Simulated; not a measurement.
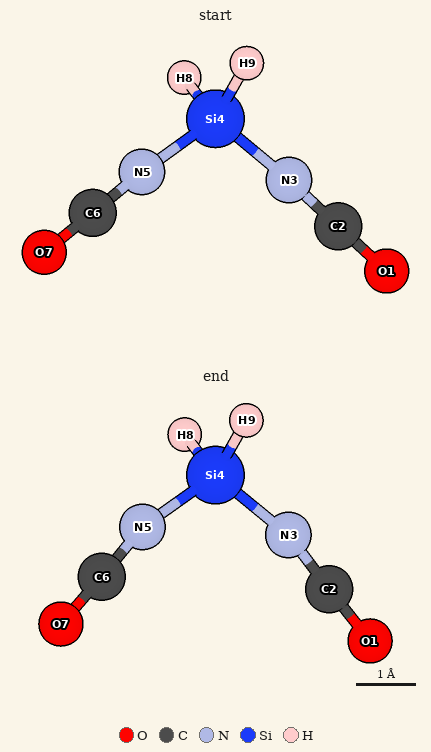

The structure of C$_{2}$H$_{2}$N$_{2}$O$_{2}$Si before (top) and after (bottom) a relaxation, at one scale.

Style: ball-and-stick. Shown at a tilt.

The start comes from PBE-D4/def2-SVP.

Level of theory: RKS PBE0-D4/def2-TZVP.

Input
```yaml
crystal:
  periodic: [false, false, false]
  atoms:
    - {symbol: O, position_ang: [-2.928528, -0.697393, -1.978758]}
    - {symbol: C, position_ang: [-1.991756, -0.737973, -1.261710]}
    - {symbol: N, position_ang: [-1.033906, -0.791375, -0.524512]}
    - {symbol: Si, position_ang: [0.346306, -0.764936, 0.505097]}
    - {symbol: N, position_ang: [1.042788, 0.810024, 0.499576]}
    - {symbol: C, position_ang: [1.475560, 1.938696, 0.449296]}
    - {symbol: O, position_ang: [1.906798, 3.036750, 0.407756]}
    - {symbol: H, position_ang: [1.354847, -1.741588, -0.012596]}
    - {symbol: H, position_ang: [-0.083709, -1.098605, 1.898751]}
basis:
  gaussian: {orbitals: def2-TZVP}
hamiltonian: {xc: pbe0, dispersion: d4}
relax: {f_tol: 0.005, max_steps: 150}
```

Run as
```bash
dft run in.yaml --threads 4 --pin off --events-out ev --progress --plain --max-ram 10444MiB
```

Summarise the run.

The largest moves after the best rigid fit, 0.36 Å, are those of O1 and O7. By element the largest moves are O 0.36 Å, C 0.18 Å, N 0.11 Å, Si 0.08 Å, H 0.07 Å. Among the contacts that change: N3–Si4 1.722 → 1.699 Å, Si4–H8 1.496 → 1.475 Å, C6–O7 1.180 → 1.162 Å, C2–N3 1.210 → 1.194 Å. Among the angles between lasting bonds that change: C2–N3–Si4 176.5° → 165.6°. After 16 accepted moves (20 points after the start) the energy has fallen by 0.096 eV. The largest force component goes from 1.7 to 0.0022 eV/Å. The line search rejected the trial steps at points 6, 8, 15, 16 of the run, counted from 0. The forces were under the threshold at step 13 (counted from 0), but the run went on from there. Cost: 2.2 min on 4 threads of Arm Neoverse N1, with other jobs on the host.
